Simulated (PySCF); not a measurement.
# NMR shielding calculation of C₆H₁₀Si

- system: C₆H₁₀Si, SMILES C=C[SiH](C=C)C=C
- method: GIAO OLYP/pcSseg-1 NMR shielding, non-relativistic, gas phase (PySCF 2.14.0)

The geometry comes from this level: GFN2-xTB. Figures and captions count atoms from 1; the log counts them from 0 in places.

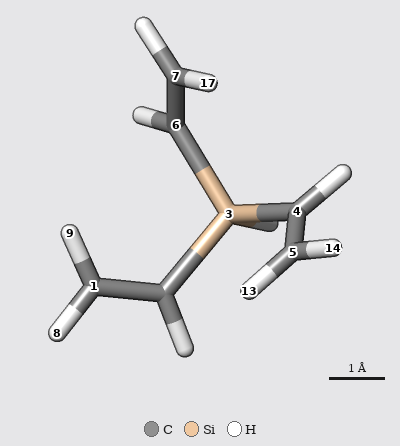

The structure as given in the input (stick view, seen at a tilt; atoms are numbered from 1 in the order of the input). Bond lengths as drawn: C–C 1.32 Å, C–H 1.08 Å, C–Si 1.89 Å and H–Si 1.48 Å.

The input:
```
{"job": {"kind": "nmr", "xc": "OLYP", "basis": "pcSseg-1", "pop": true}, "charge": 0, "multiplicity": 1}
C     -0.866358    -2.229181     0.804970
C     -0.038631    -1.787738    -0.129050
Si     0.018152    -0.005614    -0.751151
C      1.558893     0.871386    -0.101514
C      2.378313     0.390577     0.819833
C     -1.518725     0.907798    -0.143305
C     -1.519526     1.847875     0.788479
H     -0.875189    -3.254988     1.143724
H     -1.582735    -1.574209     1.275785
H      0.660548    -2.488676    -0.570418
H      0.040412    -0.005942    -2.226593
H      1.770614     1.851689    -0.513053
H      2.219368    -0.577668     1.267347
H      3.242746     0.933631     1.172976
H     -2.466631     0.621458    -0.584402
H     -2.421458     2.339527     1.122711
H     -0.606790     2.172105     1.263212
```

The first line tells a small driver script what to run in PySCF; the rest is the geometry in Å.

Machine: 1 CPU thread, shared host.

Launch command:
```bash
OMP_NUM_THREADS=1 python <driver script> task.json out
```

Log:
```
coarse grid: 14344 points
cycle   1  E = -523.7825815935  dE =  4.296e-01  |g| = 6.520e-01  |ddm| = 3.761e+00
cycle   2  E = -523.6490293883  dE =  1.336e-01  |g| = 9.465e-01  |ddm| = 1.683e+00
cycle   3  E = -523.9019208248  dE = -2.529e-01  |g| = 9.982e-02  |ddm| = 1.132e+00
cycle   4  E = -523.9036219189  dE = -1.701e-03  |g| = 6.410e-02  |ddm| = 1.234e-01
cycle   5  E = -523.9047385816  dE = -1.117e-03  |g| = 1.336e-02  |ddm| = 6.838e-02
cycle   6  E = -523.9048017870  dE = -6.321e-05  |g| = 1.528e-03  |ddm| = 2.051e-02
cycle   7  E = -523.9048023993  dE = -6.124e-07  |g| = 5.494e-04  |ddm| = 2.351e-03
final grid: 132896 points
cycle   8  E = -523.9370433854  dE = -7.958e-05  |g| = 1.154e-02  |ddm| = 4.059e-02
cycle   9  E = -523.9370184066  dE =  2.498e-05  |g| = 1.403e-02  |ddm| = 2.586e-02
cycle  10  E = -523.9370716965  dE = -5.329e-05  |g| = 2.531e-03  |ddm| = 1.639e-02
cycle  11  E = -523.9370725060  dE = -8.095e-07  |g| = 1.591e-03  |ddm| = 2.915e-03
cycle  12  E = -523.9370732039  dE = -6.980e-07  |g| = 1.446e-04  |ddm| = 1.292e-03
cycle  13  E = -523.9370732098  dE = -5.875e-09  |g| = 6.169e-05  |ddm| = 2.713e-04
cycle  14  E = -523.9370732107  dE = -8.365e-10  |g| = 3.625e-05  |ddm| = 8.006e-05
cycle  15  E = -523.9370732110  dE = -3.527e-10  |g| = 3.239e-06  |ddm| = 2.764e-05
```

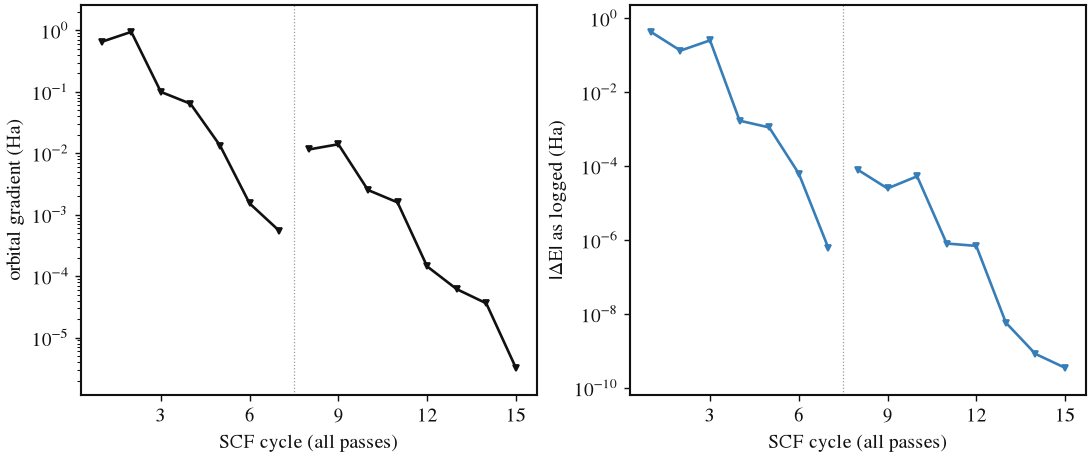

Convergence of the self-consistent field: orbital gradient and size of the energy change against the SCF cycle. The dotted line marks the change from a coarse to the final integration grid. The first 7 cycles use a coarse grid, the final grid takes over at cycle 8, and the field converges after 15 cycles in all.

```
converged SCF energy = -523.9370732110

GIAO shielding tensors (ppm)
atom      isotropic    diamagn.    paramagn.     s11        s22        s33       span
  0 C       46.335     253.700    -207.364    -70.210     45.894    163.322    233.532
  1 C       49.431     261.040    -211.609    -58.539     35.101    171.733    230.272
  2 Si     383.417     884.563    -501.147    355.287    396.853    398.110     42.823
  3 C       48.918     261.171    -212.253    -59.096     35.078    170.772    229.868
  4 C       46.852     253.535    -206.683    -69.661     46.971    163.246    232.907
  5 C       48.862     261.168    -212.306    -58.994     34.463    171.118    230.112
  6 C       46.758     253.635    -206.877    -69.868     46.897    163.244    233.112
  7 H       25.205      29.197      -3.992     22.281     25.024     28.310      6.028
  8 H       25.684      33.711      -8.028     22.584     24.590     29.878      7.294
  9 H       25.253      31.764      -6.511     23.149     25.534     27.076      3.927
 10 H       26.717      30.177      -3.460     24.477     24.522     31.152      6.674
 11 H       25.257      31.873      -6.616     23.023     25.534     27.214      4.191
 12 H       25.706      33.583      -7.878     22.596     24.652     29.869      7.273
 13 H       25.233      29.178      -3.945     22.267     25.021     28.409      6.142
 14 H       25.271      31.874      -6.603     23.075     25.562     27.175      4.100
 15 H       25.222      29.227      -4.006     22.267     25.027     28.372      6.105
 16 H       25.702      33.676      -7.974     22.606     24.629     29.870      7.264
```

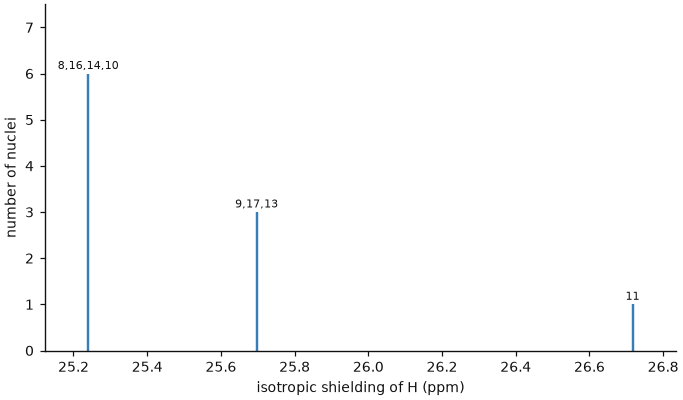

Isotropic shieldings of the hydrogen nuclei in this fixed geometry, labelled by atom number; shielding grows to the right, so chemical shift grows to the left. The least shielded is H8 (25.2 ppm), the most shielded H11 (26.7 ppm).

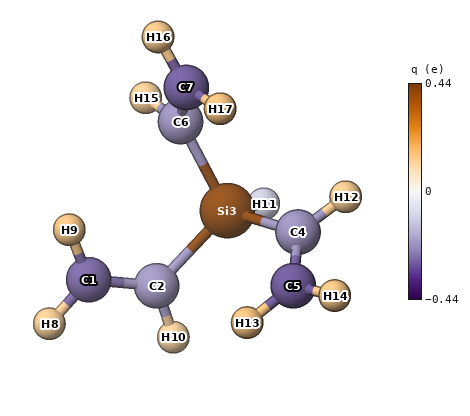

ESP-fitted charges, as the colour of each atom (ball-and-stick view, seen at a tilt; atoms are numbered from 1 in the order of the input). By element: C −0.29 to −0.22, Si +0.42 and H −0.12 to +0.14 e.

Results in brief:

| quantity | value |
| --- | --- |
| outcome | converged |
| total energy | −523.937073 hartree |
| HOMO | −6.49 eV |
| LUMO | −1.05 eV |
| dipole moment | 0.62 D |
| isotropic shielding, C | 46.3 to 49.4 ppm |
| isotropic shielding, Si | 383.4 ppm |
| isotropic shielding, H | 25.2 to 26.7 ppm |
| wall time | 53 s |
| peak memory | 0.65 GiB |

Settings noted for this run: OLYP/pcSseg-1.

Hardware: one thread of Intel Xeon Platinum 8259CL. The machine was shared with other jobs.
